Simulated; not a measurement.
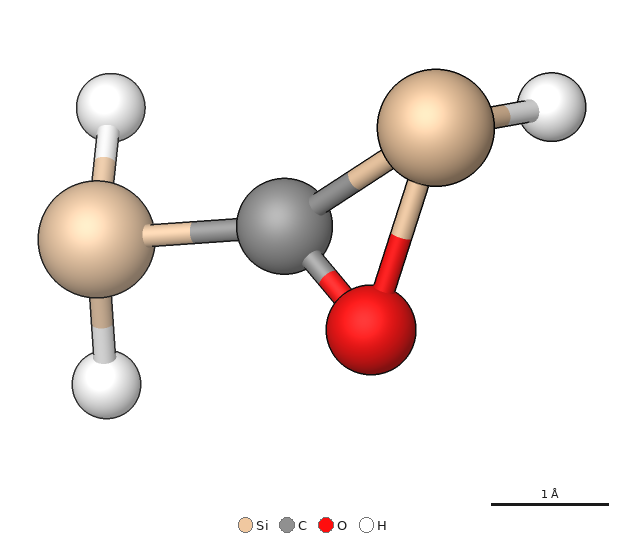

Every bond is drawn as one stick, whatever its order.

The species has charge −1 and is a spin singlet. The computed structure is the end point of a PBE0-D4/def2-TZVPD optimisation. No frequency run is at hand to confirm it as a minimum.

What does the picture show?

It has 7 atoms: 1 carbon, 3 hydrogen, 1 oxygen and 2 silicon (CH3OSi2(-)). This geometry has C1 symmetry. Coordination, clear cases only: 2 Si trigonal pyramidal.

Run time: the PBE0-D4/def2-TZVPD relaxation behind this (7 atoms in its input) took 54 s (wall time) on 2 threads of Arm Neoverse V2. The host was shared, so the time is rough. The program was a development build.
